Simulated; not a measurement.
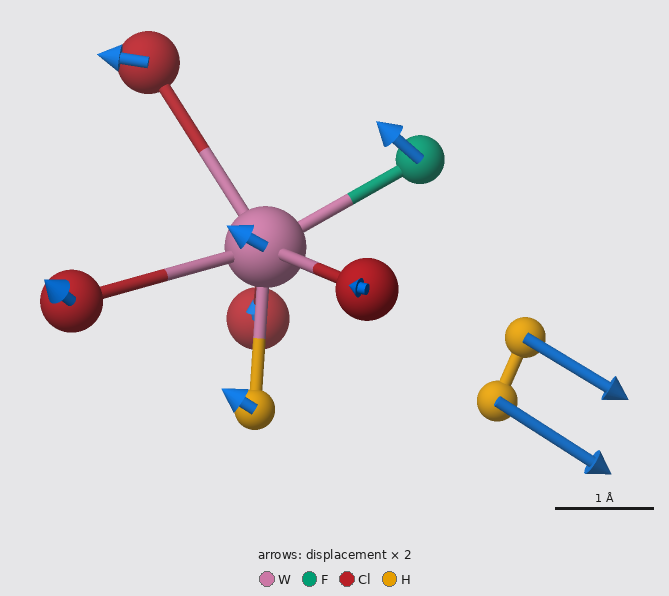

A relaxation of WH3Cl4F. The starting structure is drawn; blue arrows show the displacements, 2 times their true length. The two geometries are superimposed by the best rigid fit.

Style: ball-and-stick. Shown from a free direction.

The run was meant to prepare an end point of a later path (reaction) calculation, from a guessed geometry; whether the relaxed structure still is that end point isn't judged here.

All numbers below come from RKS B3LYP-D4/def2-SVP. (no spin polarisation; force threshold 0.03 eV/Å; at most 50 steps)

> Which element moves most?

Hydrogen: up to 0.72 Å, against 0.31 Å for fluorine.

> What did the optimiser do to the structure, and how much energy did it gain?

The atom that moves furthest after the best rigid fit is an H atom (0.72 Å). Largest moves by element: H 0.72 Å, F 0.31 Å, Cl 0.27 Å, W 0.23 Å. Some distances before and after: H–W 2.930 → 3.877 Å, H–W 2.886 → 3.727 Å, H–H 0.716 → 0.760 Å, F–W 1.864 → 1.877 Å. Bond angles that change, for instance: Cl–W–Cl 141.3° → 134.2°, Cl–W–Cl 109.5° → 115.9°, Cl–W–Cl 128.7° → 134.4°. The energy falls by 0.214 eV in 6 geometry steps. The largest force component goes from 1.5 to 0.019 eV/Å.

Run time: the B3LYP-D4/def2-SVP relaxation behind this (9 atoms in its input) took 11 s (wall time) on 4 threads of AMD EPYC 9R45 (Zen 5), with a peak memory of 0.42 GiB. Launch command: `dft run input.yaml --threads 4 --pin off --max-ram 5120MiB --backend cpu --events-out ev --progress --plain --runs-dir out`. The host was shared, and the program was a development build.
